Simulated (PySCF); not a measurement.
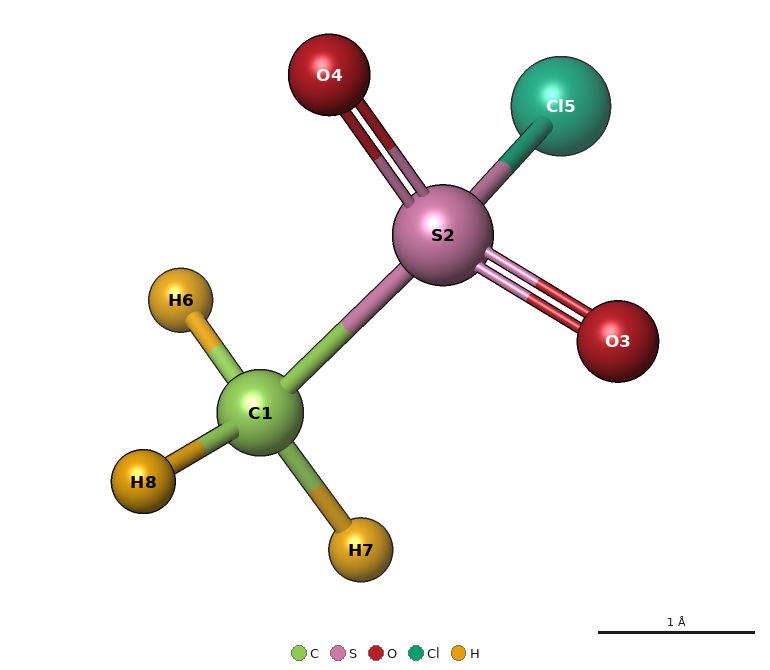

The atoms are numbered. Geometry: a distorted geometry made from a computed GFN2-xTB structure, not a minimum.

Give the bond lengths.

| bond | length (Å) | order |
| --- | --- | --- |
| C1–S2 | 1.829 | single |
| C1–H6 | 1.177 | single |
| C1–H7 | 1.177 | single |
| C1–H8 | 1.121 | single |
| S2–O3 | 1.408 | double |
| S2–O4 | 1.410 | double |
| S2–Cl5 | 2.133 | single |

Run time: the PBE0/pcSseg-1 NMR shielding run behind this (8 atoms in its input) took 26 s (wall time) on one thread (processor not recorded).
